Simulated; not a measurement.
# CH7NO2Si: the cost of one run

The runs use an electronic-structure code, Gaussian basis; PBE0-D4, def2-SVP first, then def2-TZVP.

114 further runs of the same task are left out: 114 set aside as unsound or not needed. Runs told in other sessions of the task aren't counted.

## 1. The system as given

The guess: 12 atoms, charge 0, spin multiplicity 1.

Atoms are counted from 1 here; the program's logs count them from 0.

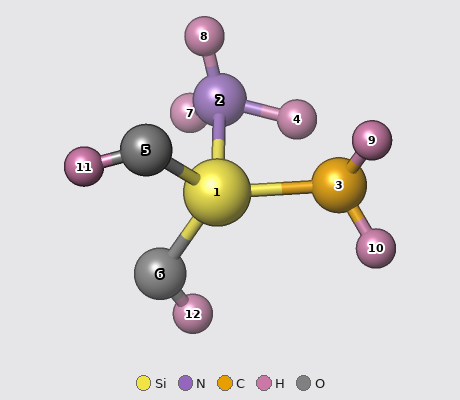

As it starts; silicon yellow, nitrogen purple, carbon amber, hydrogen pink, oxygen grey; atoms are numbered from 1 in the order of the file.

Coordinates:

```
Si   -0.56590    0.23410   -0.21040
N     1.21520    0.26040    0.66370
C    -0.46380   -1.54200    0.17160
H     0.97760   -0.90140    0.63040
O    -1.32480    1.48510    0.49920
O    -0.20740    0.79650   -1.71040
H     2.02550    0.56770    0.14050
H     1.25920    0.66270    1.59090
H    -0.95460   -1.84300    1.09470
H    -0.79420   -2.22970   -0.60600
H    -1.28330    2.34410    0.07990
H     0.11650    0.16550   -2.34410
```

Distances that are to change: N2–H4 1.19 Å, Si1–N2 1.98 Å, C3–H4 1.64 Å.

## 2. Relaxing the guess with the reacting distances held

Input file hold/in.yaml:

```yaml
crystal:
  periodic: [false, false, false]
  atoms:
    - {symbol: Si, position_ang: [-0.565900, 0.234100, -0.210400]}
    - {symbol: N, position_ang: [1.215200, 0.260400, 0.663700]}
    - {symbol: C, position_ang: [-0.463800, -1.542000, 0.171600]}
    - {symbol: H, position_ang: [0.977600, -0.901400, 0.630400]}
    - {symbol: O, position_ang: [-1.324800, 1.485100, 0.499200]}
    - {symbol: O, position_ang: [-0.207400, 0.796500, -1.710400]}
    - {symbol: H, position_ang: [2.025500, 0.567700, 0.140500]}
    - {symbol: H, position_ang: [1.259200, 0.662700, 1.590900]}
    - {symbol: H, position_ang: [-0.954600, -1.843000, 1.094700]}
    - {symbol: H, position_ang: [-0.794200, -2.229700, -0.606000]}
    - {symbol: H, position_ang: [-1.283300, 2.344100, 0.079900]}
    - {symbol: H, position_ang: [0.116500, 0.165500, -2.344100]}
basis:
  gaussian: {orbitals: def2-SVP}
hamiltonian: {xc: pbe0, dispersion: d4}
relax: {f_tol: 0.04, max_steps: 150, escape_saddle: false, constraints: [{distance: [1, 3]}, {distance: [0, 1]}, {distance: [2, 3]}]}
```

Started as:

```sh
$ dft run in.yaml --threads 8 --pin off --events-out ev --progress --plain --max-ram 19148MiB
```

**Question.** How long does this run take on 8 threads of Arm Neoverse V1, shared host?

About 9.5 s.
